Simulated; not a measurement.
**CaMgSc3: one candidate of a structure search**

Aim: relax a trial structure of CaMgSc3 and see where it ends.

Method: DFT PBE, scalar-relativistic, plane waves, PAW.

### Step 1. The structure to begin with

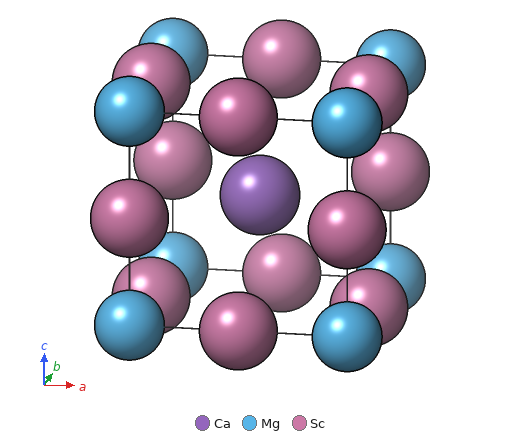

Start, viewed slightly off an axis; calcium purple, magnesium blue, scandium pink. Atoms on the faces are drawn again on the opposite ones.

Coordinates:

```
CELL_PARAMETERS angstrom
4.81201 0.00000 0.00000
0.00000 4.81201 0.00000
0.00000 0.00000 4.81201
ATOMIC_POSITIONS crystal
Ca 0.50000 0.50000 0.50000
Mg 0.00000 0.00000 0.00000
Sc 0.50000 0.00000 0.00000
Sc 0.00000 0.50000 0.00000
Sc 0.00000 0.00000 0.50000
```

Recipe of the guess: random cell by space group and Wyckoff sites (Pm-3m, No. 221). Its size is a rough estimate.

### Step 2. Probe: one point on a coarse mesh

input.yaml reads:

```yaml
crystal:
  lattice:
    - [4.81201062, 0.0, 0.0]
    - [0.0, 4.81201062, 0.0]
    - [0.0, 0.0, 4.81201062]
  atoms:
    - { symbol: Ca, position: [0.5, 0.5, 0.5] }
    - { symbol: Mg, position: [0.0, 0.0, 0.0] }
    - { symbol: Sc, position: [0.5, 0.0, 0.0] }
    - { symbol: Sc, position: [0.0, 0.5, 0.0] }
    - { symbol: Sc, position: [0.0, 0.0, 0.5] }
basis:
  ecutwfc: 420
kpoints:
  mp_grid: { grid: [4, 4, 4] }
hamiltonian:
  xc: pbe
scf:
  occupations: { method: gaussian, width: 0.1 }
  lower_state_search: "off"
output:
  forces: true
  stress: true
  eigenvalues: true
```

On the command line:

```sh
dft run input.yaml --threads 1 --pin off --max-ram 2048MiB --backend cpu --events-out ev --progress --plain --runs-dir out
```

The log of the run, shortened:

```text
[...]
SCF converged after 7 iterations
Free energy (F): -10143.046715 eV
[...]
E sigma→0 (E₀):  -10143.036139 eV
Entropy (-TS):   -0.021152 eV (-4.230 meV/atom)
Fermi energy:    9.422746 eV
[...]
--- Forces (eV/Å), atoms counted from 1 ---
  atom   1  Ca     0.00000000    -0.00000000     0.00000000
  atom   2  Mg    -0.00000000    -0.00000000    -0.00000000
  atom   3  Sc     0.00000000    -0.00000000     0.00000000
  atom   4  Sc     0.00000000    -0.00000000     0.00000000
  atom   5  Sc     0.00000000     0.00000000     0.00000000
[...]
--- Stress (GPa, compression-positive) ---
       19.331920       0.000000       0.000000
       -0.000000      19.331920       0.000000
        0.000000       0.000000      19.331920
  P = ⅓ Tr σ = 19.3319 GPa (193.319 kbar)
--- Band table (eV; the first three rows and the last of 10) ---
[...]
```

Run time: 3.2 s. Hardware: 1 thread of Intel Xeon Platinum 8488C (Sapphire Rapids), shared host; peak memory 0.42 GiB.

Read-out: pressure 19.3 GPa, largest force 0.00 eV/Å, gap on this mesh none (metal). A cheap, loose relaxation comes first.

### Step 3. Coarse relaxation

Edit input.yaml of step 2 so:

```diff
@@ -24 +24,6 @@
   eigenvalues: true
+relax:
+  adjacent_minimum: "off"
+  f_tol: 0.04
+  max_steps: 70
+  cell: { stress_tol: 0.4 }
```

On the command line:

```sh
dft run input.yaml --threads 1 --pin off --max-ram 2048MiB --backend cpu --events-out ev --progress --plain --runs-dir out
```

The log of the run:

```text
Warning: RAYON_NUM_THREADS=1 ignored (pool sized by the plan → 1); use --threads N
Engine: dft, x86_64-unknown-linux-gnu
Pseudopotentials: kind: paw
Pseudopotential: Ca, paw, valence charge 10, recommended cutoff 420 eV (normal), Ca.paw
Pseudopotential: Mg, paw, valence charge 10, recommended cutoff 420 eV (normal), Mg.paw
Pseudopotential: Sc, paw, valence charge 11, recommended cutoff 420 eV (normal), Sc.paw
Functional definition: PBE
  parameter kappa = 0.804
  parameter beta = 0.06672455060314922
  exchange = pbe_x(kappa = kappa, mu = beta*pi^2/3)
  correlation = pbe_c(beta = beta)
Crystal: 5 atoms, lattice volume = 111.424 Å³
Basis set: ecut = 420 eV, 2109 PW (Γ), exchange–correlation on 72×72×72 points (8 copies of the dense FFT grid, shifted against one another)
Bands: 32, of which v1, the nominal top of the filled ones, is band 27 counted from 1 (26 counted from 0)
Symmetry: 48 space group operations
Space group: Pm-3m (ITA 221), of the structure as read, at distance tolerance 4.8e-5 Å
k-points: 10 of 64
Non-local potential: Ca, projectors of the file, l = 0: 3, l = 1: 2, l = 2: 2
Non-local potential: Mg, projectors of the file, l = 0: 3, l = 1: 2, l = 2: 1
Non-local potential: Sc, projectors of the file, l = 0: 3, l = 1: 2, l = 2: 3, l = 3: 1
PAW form: soft (Blöchl's): semilocal exchange-correlation on the pseudo side does not see the compensation charge
PAW one-centre angular grid: Ca, 110 points (default); XC on 64 Gauss nodes
PAW one-centre angular grid: Mg, 110 points (default); XC on 64 Gauss nodes
PAW one-centre angular grid: Sc, 590 points (default); XC on 64 Gauss nodes
Initial density: superposition of atomic densities (neutral atoms: chi_scale 0, normalization atom), corrected by the library's trained network
Initial wavefunctions: pseudopotential atomic-orbital guess
Functional: x = pbe(κ = 0.804, μ = 0.2195149727645171), c = pbe(β = 0.06672455060314922)
SCF iter   1: F=—  HF=-10143.056535 eV  |F-HF|=—  |Δ(HF+E_count)|=         —  Δρ=4.58e-3  dr2=4.58e-2  ethr=1.77e-3  ⟨swp⟩=5.8  Hψ=1341  notcnv=0
preconditioner: auto → Resta (q_TF=auto, 2.411 Å⁻¹)  ε∞=29.9  [insulator: Δε(μ)=0.115 eV  Ē_g=2.360 eV  σ=0.100 eV  W_gap=0.58  n_scr=26 (ndim 8)  ℏωp=12.7 eV  f_vac=0.000  D(μ)=4.69/eV (n_scr^D=32)  ε∞_Penn≈29.9]
SCF iter   2: F=—  HF=-10143.049043 eV  |F-HF|=—  |Δ(HF+E_count)|=   7.49e-3  Δρ=2.24e-3  dr2=1.20e-2  ethr=8.65e-5  ⟨swp⟩=1.9  Hψ=443  notcnv=0
SCF iter   3: F=—  HF=-10143.046806 eV  |F-HF|=—  |Δ(HF+E_count)|=   2.24e-3  Δρ=4.35e-4  dr2=4.99e-4  ethr=2.26e-5  ⟨swp⟩=2.0  Hψ=369  notcnv=0
SCF iter   4: F=—  HF=-10143.046730 eV  |F-HF|=—  |Δ(HF+E_count)|=   7.62e-5  Δρ=1.16e-4  dr2=1.36e-5  ethr=9.41e-7  ⟨swp⟩=2.0  Hψ=445  notcnv=0
SCF iter   5: F=—  HF=-10143.046715 eV  |F-HF|=—  |Δ(HF+E_count)|=   1.49e-5  Δρ=3.96e-5  dr2=2.14e-6  ethr=2.57e-8  ⟨swp⟩=2.0  Hψ=541  notcnv=0  defer=1
SCF iter   6: F=—  HF=-10143.046715 eV  |F-HF|=—  |Δ(HF+E_count)|=   3.59e-7  Δρ=1.08e-5  dr2=1.74e-7  ethr=4.04e-9  ⟨swp⟩=2.0  Hψ=558  notcnv=0  defer=1
SCF iter   7: F=-10143.046715 eV  HF=-10143.046715 eV  |F-HF|=3.26e-9  |Δ(HF+E_count)|=   1.41e-8  Δρ=2.26e-6  dr2=8.51e-9  ethr=1.89e-10  ⟨swp⟩=7.3  Hψ=1371  notcnv=0
SCF 1 converged in 7 iterations: F = -10143.046715 eV  dr2 = 8.51e-9
relax step   1: F+E_penalty+E_count = -10143.04671478 eV  Δ(F+E_penalty+E_count) = +0.000e0 eV  max|allowed force component| = 1.085e-28 eV/Å  Δτ_max = 0.0000 Å  P = +19.332 GPa  Ω = 111.424 Å³  (7 SCF iters, dr2 threshold 1.00e-7 eV, accepted)
Crystal: 5 atoms, lattice volume = 128.527 Å³
Basis set: ecut = 420 eV, 2517 PW (Γ), exchange–correlation on 72×72×72 points (8 copies of the dense FFT grid, shifted against one another)
Initial density: handed on by an earlier stage of this run
Initial wavefunctions: those handed on with the density
iter 1 solved again at ethr=1.54e-4 eV; its pass at ethr=3.10e-3 eV (dr2=8.15e-2 eV) is discarded
SCF iter   1: F=—  HF=-10144.506890 eV  |F-HF|=—  |Δ(HF+E_count)|=         —  Δρ=5.19e-3  dr2=8.04e-2  ethr=1.54e-4  ⟨swp⟩=1.8  Hψ=1846  notcnv=0
preconditioner: auto → Kerker (q_TF=auto, 2.354 Å⁻¹)  [metal: Δε(μ)=0.036 eV  Ē_g=2.234 eV  σ=0.100 eV  W_gap=0.20  n_scr=26 (ndim 8)  ℏωp=11.8 eV  f_vac=0.000  D(μ)=7.62/eV (n_scr^D=80)]
SCF iter   2: F=—  HF=-10144.497788 eV  |F-HF|=—  |Δ(HF+E_count)|=   9.10e-3  Δρ=2.99e-3  dr2=2.88e-2  ethr=1.52e-4  ⟨swp⟩=1.0  Hψ=320  notcnv=0
SCF iter   3: F=—  HF=-10144.493025 eV  |F-HF|=—  |Δ(HF+E_count)|=   4.76e-3  Δρ=4.99e-4  dr2=5.19e-4  ethr=5.43e-5  ⟨swp⟩=2.0  Hψ=372  notcnv=0
SCF iter   4: F=—  HF=-10144.492967 eV  |F-HF|=—  |Δ(HF+E_count)|=   5.82e-5  Δρ=9.58e-5  dr2=1.95e-5  ethr=9.80e-7  ⟨swp⟩=2.0  Hψ=453  notcnv=0
SCF iter   5: F=—  HF=-10144.492801 eV  |F-HF|=—  |Δ(HF+E_count)|=   1.66e-4  Δρ=2.59e-5  dr2=9.97e-7  ethr=3.67e-8  ⟨swp⟩=2.1  Hψ=445  notcnv=0
SCF iter   6: F=-10144.492801 eV  HF=-10144.492801 eV  |F-HF|=6.32e-8  |Δ(HF+E_count)|=   3.98e-8  Δρ=7.33e-6  dr2=1.27e-7  ethr=9.43e-10  ⟨swp⟩=7.3  Hψ=1427  notcnv=0
SCF 2 converged in 6 iterations: F = -10144.492801 eV  dr2 = 1.27e-7
relax step   2: F+E_penalty+E_count = -10144.49280073 eV  Δ(F+E_penalty+E_count) = -1.446e0 eV  max|allowed force component| = 5.443e-30 eV/Å  Δτ_max = 0.0000 Å  P = +8.798 GPa  Ω = 128.527 Å³  energy of the carried Pulay correction = -2.124e-3 eV  (6 SCF iters, dr2 threshold 5.00e-7 eV, accepted)
Crystal: 5 atoms, lattice volume = 147.342 Å³
Basis set: ecut = 420 eV, 2897 PW (Γ), exchange–correlation on 72×72×72 points (8 copies of the dense FFT grid, shifted against one another)
iter 1 solved again at ethr=9.93e-5 eV; its pass at ethr=3.10e-3 eV (dr2=5.26e-2 eV) is discarded
SCF iter   1: F=—  HF=-10145.103876 eV  |F-HF|=—  |Δ(HF+E_count)|=         —  Δρ=3.88e-3  dr2=5.12e-2  ethr=9.93e-5  ⟨swp⟩=1.9  Hψ=1879  notcnv=0
preconditioner: auto → Kerker (q_TF=auto, 2.301 Å⁻¹)  [metal: Δε(μ)=0.032 eV  Ē_g=2.079 eV  σ=0.100 eV  W_gap=0.18  n_scr=26 (ndim 8)  ℏωp=11.0 eV  f_vac=0.000  D(μ)=7.68/eV (n_scr^D=80)]
SCF iter   2: F=—  HF=-10145.098076 eV  |F-HF|=—  |Δ(HF+E_count)|=   5.80e-3  Δρ=2.42e-3  dr2=2.15e-2  ethr=9.67e-5  ⟨swp⟩=1.0  Hψ=320  notcnv=0
SCF iter   3: F=—  HF=-10145.094388 eV  |F-HF|=—  |Δ(HF+E_count)|=   3.69e-3  Δρ=3.71e-4  dr2=3.27e-4  ethr=4.05e-5  ⟨swp⟩=2.0  Hψ=391  notcnv=0
SCF iter   4: F=—  HF=-10145.094279 eV  |F-HF|=—  |Δ(HF+E_count)|=   1.10e-4  Δρ=7.82e-5  dr2=1.42e-5  ethr=6.16e-7  ⟨swp⟩=2.0  Hψ=432  notcnv=0
SCF iter   5: F=—  HF=-10145.094280 eV  |F-HF|=—  |Δ(HF+E_count)|=   1.71e-6  Δρ=2.28e-5  dr2=7.88e-7  ethr=2.67e-8  ⟨swp⟩=2.0  Hψ=431  notcnv=0
SCF iter   6: F=-10145.094280 eV  HF=-10145.094280 eV  |F-HF|=1.76e-8  |Δ(HF+E_count)|=   1.84e-7  Δρ=5.90e-6  dr2=6.04e-8  ethr=9.43e-10  ⟨swp⟩=7.4  Hψ=1506  notcnv=0
SCF 3 converged in 6 iterations: F = -10145.094280 eV  dr2 = 6.04e-8
relax step   3: F+E_penalty+E_count = -10145.09428038 eV  Δ(F+E_penalty+E_count) = -6.015e-1 eV  max|allowed force component| = 3.208e-30 eV/Å  Δτ_max = 0.0000 Å  P = +2.057 GPa  Ω = 147.342 Å³  energy of the carried Pulay correction = -4.139e-3 eV  (6 SCF iters, dr2 threshold 5.00e-7 eV, accepted)
[... 12 lines left out ...]
relax step   4: F+E_penalty+E_count = -10145.14354434 eV  Δ(F+E_penalty+E_count) = -4.926e-2 eV  max|allowed force component| = 1.578e-29 eV/Å  Δτ_max = 0.0000 Å  P = +0.319 GPa  Ω = 154.221 Å³  energy of the carried Pulay correction = -4.806e-3 eV  (6 SCF iters, dr2 threshold 5.00e-7 eV, accepted)
[... 11 lines left out ...]
relax step   5: F+E_penalty+E_count = -10145.15387478 eV  Δ(F+E_penalty+E_count) = -1.033e-2 eV  max|allowed force component| = 4.443e-29 eV/Å  Δτ_max = 0.0000 Å  P = +0.455 GPa  Ω = 154.221 Å³  stress off target by 4.55e-1 GPa  SCF on the basis re-selected at this cell (its energy is not comparable with the rows above)  (6 SCF iters)
[... 14 lines left out ...]
relax step   6: F+E_penalty+E_count = -10145.15671220 eV  Δ(F+E_penalty+E_count) = -2.837e-3 eV  max|allowed force component| = 1.479e-29 eV/Å  Δτ_max = 0.0000 Å  P = +0.021 GPa  Ω = 156.273 Å³  energy of the carried Pulay correction = -1.859e-4 eV  (6 SCF iters, dr2 threshold 5.00e-7 eV, accepted)
Basis set: ecut = 420 eV, 3071 PW (Γ), exchange–correlation on 80×80×80 points (8 copies of the dense FFT grid, shifted against one another)
iter 1 solved again at ethr=5.29e-7 eV; its pass at ethr=3.10e-3 eV (dr2=2.80e-4 eV) is discarded
SCF iter   1: F=—  HF=-10145.156940 eV  |F-HF|=—  |Δ(HF+E_count)|=         —  Δρ=2.42e-5  dr2=6.37e-8  ethr=5.29e-7  ⟨swp⟩=3.1  Hψ=2202  notcnv=0
eigensolver tolerance schedule: the retry pair's looser diagonalisation over-reported the residual by 4399.42 of it (diagonalisation noise at 3.01 of the residual, at the tolerance the schedule requests for it); recorded, not acted on — ethr = c·dr2/N_el stays at c = 1.0e-1
preconditioner: auto → Kerker (q_TF=auto, 2.278 Å⁻¹)  [metal: Δε(μ)=0.065 eV  Ē_g=2.015 eV  σ=0.100 eV  W_gap=0.33  n_scr=26 (ndim 8)  ℏωp=10.7 eV  f_vac=0.000  D(μ)=7.87/eV (n_scr^D=80)]
SCF iter   2: F=—  HF=-10145.156900 eV  |F-HF|=—  |Δ(HF+E_count)|=   3.94e-5  Δρ=1.23e-5  dr2=1.73e-8  ethr=1.20e-10  ⟨swp⟩=3.0  Hψ=778  notcnv=0
iter 3 did not close the SCF: its close was put off for the readings that it lacked (scf_convergence_deferred on its scf_iter line)
SCF iter   3: F=-10145.156901 eV  HF=-10145.156901 eV  |F-HF|=2.02e-10  |Δ(HF+E_count)|=   8.61e-7  Δρ=8.31e-7  dr2=6.21e-10  ethr=3.27e-11  ⟨swp⟩=2.5  Hψ=579  notcnv=0
iter 4 did not close the SCF: its close was put off for the readings that it lacked (scf_convergence_deferred on its scf_iter line)
SCF iter   4: F=-10145.156901 eV  HF=-10145.156901 eV  |F-HF|=7.28e-12  |Δ(HF+E_count)|=  1.47e-10  Δρ=2.21e-7  dr2=6.31e-11  ethr=1.17e-12  ⟨swp⟩=2.0  Hψ=589  notcnv=0
iter 5 did not close the SCF: its close was put off for the readings that it lacked (scf_convergence_deferred on its scf_iter line)
SCF iter   5: F=-10145.156901 eV  HF=-10145.156901 eV  |F-HF|=5.46e-12  |Δ(HF+E_count)|=  7.28e-12  Δρ=7.41e-8  dr2=1.55e-11  ethr=1.00e-12  ⟨swp⟩=1.0  Hψ=320  notcnv=0
iter 6 did not close the SCF: its close was put off for the readings that it lacked (scf_convergence_deferred on its scf_iter line)
SCF iter   6: F=-10145.156901 eV  HF=-10145.156901 eV  |F-HF|=0.00e0  |Δ(HF+E_count)|=    0.00e0  Δρ=1.77e-8  dr2=8.72e-13  ethr=1.00e-12  ⟨swp⟩=1.0  Hψ=320  notcnv=0
SCF iter   7: F=-10145.156901 eV  HF=-10145.156901 eV  |F-HF|=0.00e0  |Δ(HF+E_count)|=  3.64e-12  Δρ=3.40e-9  dr2=2.61e-14  ethr=1.00e-12  ⟨swp⟩=2.0  Hψ=761  notcnv=0
SCF 7 converged in 7 iterations: F = -10145.156901 eV  dr2 = 2.61e-14
relax step   7: F+E_penalty+E_count = -10145.15690120 eV  Δ(F+E_penalty+E_count) = -1.890e-4 eV  max|allowed force component| = 4.575e-30 eV/Å  Δτ_max = 0.0000 Å  P = +0.021 GPa  Ω = 156.273 Å³  stress off target by 2.11e-2 GPa  SCF on the basis re-selected at this cell (its energy is not comparable with the rows above)  (7 SCF iters)
basis re-selected at this cell: Δ(F+E_penalty+E_count) = -1.890e-4 eV, ΔP = -0.000 GPa vs the last step (what re-selecting the basis moved, of the pressure what is left beyond the Pulay correction that the steps carried, after the strain that the cell walked since its last selection, with what the two solves' SCF thresholds leave and, on support functions, any second-order correction that the steps lacked; it is no measure of the basis error at this ecutwfc). The dense FFT grid was sized anew with the basis: this SCF ran on 40×40×40 points, the steps before it on 36×36×36, so part of this shift can come from that change (see relax.cell in the input reference). This SCF's stress stands 2.11e-2 GPa from its target on what of the cell is left free (relax.cell.stress_tol is 4.00e-1 GPa) and its largest allowed force component is 4.57e-30 eV/Å (relax.f_tol is 4.00e-2 eV/Å): within both
SCF converged after 7 iterations
Free energy (F): -10145.156901 eV
Harris-Foulkes:  -10145.156901 eV  (|F-HF|=0.00e0)
Internal energy: -10145.117566 eV  (E = F + TS)
E sigma→0 (E₀):  -10145.137234 eV
Entropy (-TS):   -0.039335 eV (-7.867 meV/atom)
Fermi energy:    6.127969 eV
--- Per-component energies (eV) ---
  E_band       = -1129.302300
  E_kinetic    = 1126.633243
  E_local      = -5718.126468  (includes V_loc(G=0)·N_el)
  E_nonlocal   = 410.255718
  E_hartree    = 2039.492386
  E_xc         = -474.127054
  E_vxc        = -589.193702  (∫ρ·V_xc dr)
  E_paw        = -4015.813252  (= ΣΔE_a)
  E_vpaw       = -437.855880  (= ΣTr[D̂ρ^β])
  E_aug_tail   = 0.000022  (compensation charges beyond the density's cutoff)
  E_ewald      = -3513.432161
  E_smearing   = -0.039335  (= −TS)
  E_closure    = -0.000000  (closes the sum)
  Σ components = -10145.156901   (vs F -10145.156901, Δ=0.00e0)
--- Forces (eV/Å), atoms counted from 1 ---
  atom   1  Ca     0.00000000     0.00000000    -0.00000000
  atom   2  Mg     0.00000000    -0.00000000     0.00000000
  atom   3  Sc     0.00000000    -0.00000000    -0.00000000
  atom   4  Sc    -0.00000000     0.00000000     0.00000000
  atom   5  Sc    -0.00000000     0.00000000     0.00000000
  max |Σ_I F_I| component: 8.68e-30 eV/Å
--- Stress (GPa, compression-positive) ---
        0.021056       0.000000       0.000000
       -0.000000       0.021056       0.000000
        0.000000       0.000000       0.021056
  P = ⅓ Tr σ = 0.0211 GPa (0.211 kbar)
--- Band table (eV; the first three rows and the last of 10) ---
  k-point 0: bands = ["-68.8482", "-43.9522", "-43.9447", "-43.9447", "-35.6092", "-35.6092", "-35.6092", "-35.4906", "-22.6013", "-22.6013", "-22.6013", "-22.5868", "-22.5868", "-22.5868", "-22.4868", "-22.4868", "-22.4868", "-16.4701", "-16.4701", "-16.4701", "1.1358", "4.4767", "5.4952", "5.4952", "5.8723", "5.8723", "5.8723", "6.3933", "6.3933", "6.3933", "7.4901", "7.4901"]
  k-point 1: bands = ["-68.8482", "-43.9513", "-43.9458", "-43.9447", "-35.6092", "-35.6092", "-35.6084", "-35.4906", "-22.5985", "-22.5985", "-22.5983", "-22.5880", "-22.5880", "-22.5870", "-22.4926", "-22.4883", "-22.4883", "-16.4712", "-16.4702", "-16.4702", "1.4624", "4.1253", "5.1725", "5.7764", "5.8693", "5.8693", "6.0075", "6.2860", "6.2860", "6.5476", "7.2883", "7.5692"]
  k-point 2: bands = ["-68.8482", "-43.9497", "-43.9475", "-43.9447", "-35.6092", "-35.6092", "-35.6075", "-35.4906", "-22.5949", "-22.5942", "-22.5942", "-22.5908", "-22.5908", "-22.5872", "-22.4988", "-22.4899", "-22.4899", "-16.4724", "-16.4703", "-16.4703", "2.0410", "3.2200", "5.4731", "5.8695", "5.8695", "6.1895", "6.1895", "6.2004", "6.2008", "6.5520", "7.0295", "7.2906"]
  k-point 9: bands = ["-68.8482", "-43.9475", "-43.9475", "-43.9475", "-35.6075", "-35.6075", "-35.6075", "-35.4906", "-22.6134", "-22.6134", "-22.6134", "-22.5689", "-22.5689", "-22.5689", "-22.5490", "-22.4735", "-22.4735", "-16.4714", "-16.4714", "-16.4714", "3.9249", "4.1421", "4.1421", "4.1421", "5.1991", "5.9925", "5.9925", "5.9925", "7.0787", "7.0787", "7.0787", "7.1874"]
--- Relaxed structure (5 steps of the walk, 5 accepted, 2 SCFs on fresh bases) ---
  F+E_penalty+E_count = -10145.15690120 eV   max|allowed force component| = 4.575e-30 eV/Å   (the final SCF, on the basis selected at the relaxed cell)
  cell:  # Å, volume = 156.2725 Å³
    - [5.386345672413946, 1.6370404527291505e-33, 1.9901276092001435e-33]
    - [6.0987781572262474e-34, 5.386345672413946, 3.851859888774472e-34]
    - [1.8617322795743275e-33, 3.851859888774472e-34, 5.386345672413945]
  atoms:
    - { symbol: Ca, position: [0.5, 0.5, 0.5] }
    - { symbol: Mg, position: [-6.563836529528966e-34, 5.443181512279458e-34, 1.4942066896460872e-34] }
    - { symbol: Sc, position: [0.5, -4.962900790607444e-34, -3.735516724108468e-35] }
    - { symbol: Sc, position: [6.243649381726827e-34, 0.5, 1.6009357389061434e-35] }
    - { symbol: Sc, position: [2.5081326576119362e-34, -1.2273840664932195e-34, 0.5] }
```

Wall time 21 s (1 thread of Intel Xeon Platinum 8488C (Sapphire Rapids), shared host); peak memory 0.48 GiB.

The steps of the relaxation:

| step | energy from step 1 (eV/cell) | largest force component (eV/Å) | pressure (GPa) | volume (Å³) |
| --- | --- | --- | --- | --- |
| 1 | 0.0000 | 0.0000 | 19.33 | 111.42 |
| 2 | -1.4461 | 0.0000 | 8.80 | 128.53 |
| 3 | -2.0476 | 0.0000 | 2.06 | 147.34 |
| 4 | -2.0968 | 0.0000 | 0.32 | 154.22 |
| 5 | -2.1072 | 0.0000 | 0.46 | 154.22 |
| 6 | -2.1100 | 0.0000 | 0.02 | 156.27 |
| 7 | -2.1102 | 0.0000 | 0.02 | 156.27 |

Step 1 is the start. Steps 5, 7 each repeat the geometry before them on a plane-wave basis chosen anew, so the energy can jump there without any move.

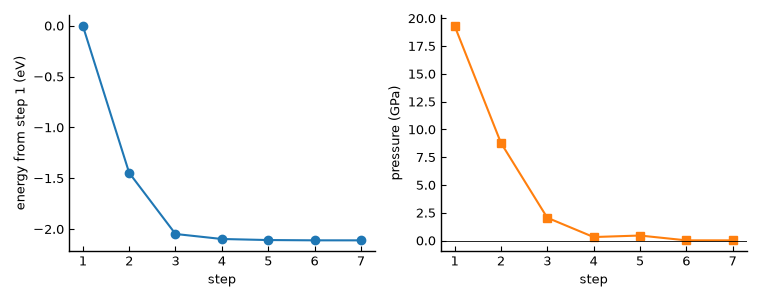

Energy and pressure along the relaxation.

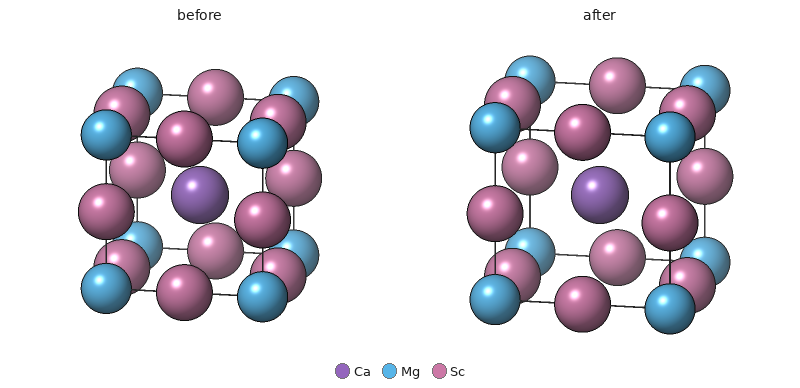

The structure before (left) and after (right) the relaxation, drawn at the same scale.

|  | before | after | change |
| --- | --- | --- | --- |
| a (Å) | 4.812 | 5.386 | +11.9 % |
| b (Å) | 4.812 | 5.386 | +11.9 % |
| c (Å) | 4.812 | 5.386 | +11.9 % |
| volume (Å³/atom) | 22.28 | 31.25 | +40.3 % |
| shortest distance (Å) | 2.406 | 2.693 | +11.9 % |
| space group (0.01 Å) | Pm-3m | Pm-3m | same |

The run keeps the 48 symmetry operations of the start, so it could not have lowered the symmetry.

(Part 1 of 2 ends here.)
